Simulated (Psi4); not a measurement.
# HF/3-21G run of AgH (SMILES [AgH])

What is the energy change on altering one bond length of AgH at HF/3-21G? 

The results are computed with Psi4 1.11.

### Step 1. The system as given

The species is AgH (2 atoms), meant as a singlet with charge 0. As SMILES, `[AgH]`. The bond length is the measured one.

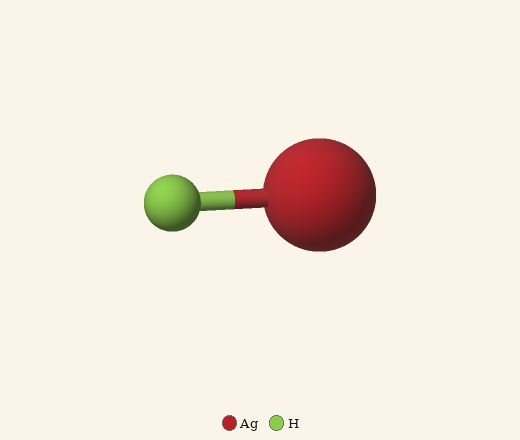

The structure, seen from a chosen angle (silver red, hydrogen green).

### Step 2. Energy and gradient at HF/3-21G

The input, input.in:

```
memory 1.6 GB

molecule {
  0 1
  Ag
  H 1 1.6181
  symmetry c1
}

set basis 3-21G
set puream true
set e_convergence 1e-09
set d_convergence 1e-08
set scf_type pk

result, w = gradient('hf', return_wfn=True)
```

On the command line:

```bash
$ psi4 input.in input.out -n 1
```

input.out:

```text
[...]
  Running in c1 symmetry.
[...]
  Nuclear repulsion =   15.370699525054075
[...]
  Multiplicity = 1
[...]
  Nalpha       = 24
  Nbeta        = 24
[...]
    Number of basis functions: 38
[...]
   @RHF iter   1: -5173.03249075100302   -2.41658e+00   4.25568e-02 ADIIS/DIIS
[...]
   @RHF iter  11: -5174.01627861839461    9.09495e-13   3.52296e-09 DIIS
[...]
    Orbital Energies [Eh]
    ---------------------
    Doubly Occupied:
       1A   -908.374834     2A   -134.365617     3A   -124.372535
       4A   -124.372535     5A   -124.371849     6A    -25.904863
       7A    -21.610021     8A    -21.610021     9A    -21.609133
      10A    -14.669159    11A    -14.669159    12A    -14.667716
      13A    -14.667716    14A    -14.665482    15A     -3.981350
      16A     -2.561717    17A     -2.555730    18A     -2.555730
      19A     -0.545131    20A     -0.522747    21A     -0.522747
      22A     -0.518024    23A     -0.518024    24A     -0.299086
[...]
  @RHF Final Energy: -5174.01627861839461
   => Energetics <=
    Nuclear Repulsion Energy =             15.3706995250540750
    One-Electron Energy =               -7189.7520965199346392
    Two-Electron Energy =                2000.3651183764859525
    Total Energy =                      -5174.0162786183946082
[...]
 Multipole Moments:
 ------------------------------------------------------------------------------------
     Multipole            Electronic (a.u.)      Nuclear  (a.u.)        Total (a.u.)
 ------------------------------------------------------------------------------------
 L = 1.  Multiply by 2.5417464519 to convert [e a0] to [Debye]
 Dipole X            :         -0.0000000            0.0000000           -0.0000000
 Dipole Y            :         -0.0000000            0.0000000           -0.0000000
 Dipole Z            :         -3.6656298            1.6870193           -1.9786106
 Magnitude           :                                                    1.9786106
[...]
  -Total Gradient:
     Atom            X                  Y                   Z
    ------   -----------------  -----------------  -----------------
       1       -0.000000000000     0.000000000000     0.033189592084
       2        0.000000000000    -0.000000000000    -0.033189592088
[...]
```

Wall time 1.8 s (1 thread of Intel Xeon Platinum 8488C (Sapphire Rapids), shared host); peak memory 0.19 GiB.

### Step 3. The distorted shape

The input, job.inp:

```
memory 1600 MB

molecule mol {
  Ag     0.00000000     0.00000000    -0.45863653
  H      0.00000000     0.00000000     3.05776584
  units au
  symmetry c1
}

set reference rhf
set puream true
set e_convergence 1e-09
set d_convergence 1e-08
set scf_type pk

result, w = gradient('hf/3-21G', return_wfn=True)
```

On the command line:

```bash
$ psi4 -n 1 job.inp job.out
```

job.out:

```text
[...]
  Running in c1 symmetry.
[...]
  Nuclear repulsion =   13.365933432697583
[...]
  Multiplicity = 1
[...]
  Nalpha       = 24
  Nbeta        = 24
[...]
    Number of basis functions: 38
[...]
   @RHF iter   1: -5172.96494555871959   -2.46096e+00   4.31251e-02 DIIS/ADIIS
[...]
   @RHF iter  11: -5174.02008479530105   -7.27596e-12   5.41107e-09 DIIS
[...]
    Orbital Energies [Eh]
    ---------------------
    Doubly Occupied:
       1A   -908.371987     2A   -134.361901     3A   -124.369061
       4A   -124.369061     5A   -124.368249     6A    -25.901385
       7A    -21.607145     8A    -21.607145     9A    -21.605099
      10A    -14.666219    11A    -14.666219    12A    -14.664333
      13A    -14.664333    14A    -14.662680    15A     -3.978609
      16A     -2.556153    17A     -2.556016    18A     -2.556016
      19A     -0.527273    20A     -0.520017    21A     -0.520017
      22A     -0.519762    23A     -0.519762    24A     -0.293088
[...]
  @RHF Final Energy: -5174.02008479530105
   => Energetics <=
    Nuclear Repulsion Energy =             13.3659334326975827
    One-Electron Energy =               -7185.9089708869596507
    Two-Electron Energy =                1998.5229526589610032
    Total Energy =                      -5174.0200847953010452
[...]
 Multipole Moments:
 ------------------------------------------------------------------------------------
     Multipole            Electronic (a.u.)      Nuclear  (a.u.)        Total (a.u.)
 ------------------------------------------------------------------------------------
 L = 1.  Multiply by 2.5417464519 to convert [e a0] to [Debye]
 Dipole X            :          0.0000000            0.0000000            0.0000000
 Dipole Y            :          0.0000000            0.0000000            0.0000000
 Dipole Z            :         -4.1494102            1.9400565           -2.2093537
 Magnitude           :                                                    2.2093537
[...]
  -Total Gradient:
     Atom            X                  Y                   Z
    ------   -----------------  -----------------  -----------------
       1       -0.000000000000    -0.000000000000    -0.010069876049
       2        0.000000000000     0.000000000000     0.010069876031
[...]
```

Wall time 1.8 s (1 thread of Intel Xeon Platinum 8488C (Sapphire Rapids), shared host); peak memory 0.19 GiB.

### Step 4. Outcome

At HF/3-21G:

| quantity | value |
| --- | --- |
| first shape: total energy | -5174.01628 Eh |
| first shape: dipole moment | 5.03 D |
| first shape: HOMO energy | -8.14 eV |
| first shape: LUMO energy | 0.29 eV |
| first shape: HOMO–LUMO gap | 8.43 eV |
| first shape: largest force on an atom | 1.707 eV/Å |
| distorted shape: total energy | -5174.02008 Eh |
| distorted shape: dipole moment | 5.62 D |
| distorted shape: HOMO energy | -7.98 eV |
| distorted shape: LUMO energy | 0.11 eV |
| distorted shape: HOMO–LUMO gap | 8.09 eV |
| distorted shape: largest force on an atom | 0.518 eV/Å |
| energy change with the Ag1–H2 bond stretched from 1.618 to 1.861 Å | -0.104 eV |

In words: With the Ag1–H2 bond stretched from 1.618 to 1.861 Å the energy falls by 0.10 eV (2.4 kcal/mol). The first shape isn't relaxed at this level, so the change isn't measured from a minimum. The largest force (first shape) is 1.71 eV/Å: the shape isn't a stationary point for this species at this level. Relativity is left out (first shape) although the molecule holds a heavy atom. Relativity is left out (distorted shape) although the molecule holds a heavy atom.
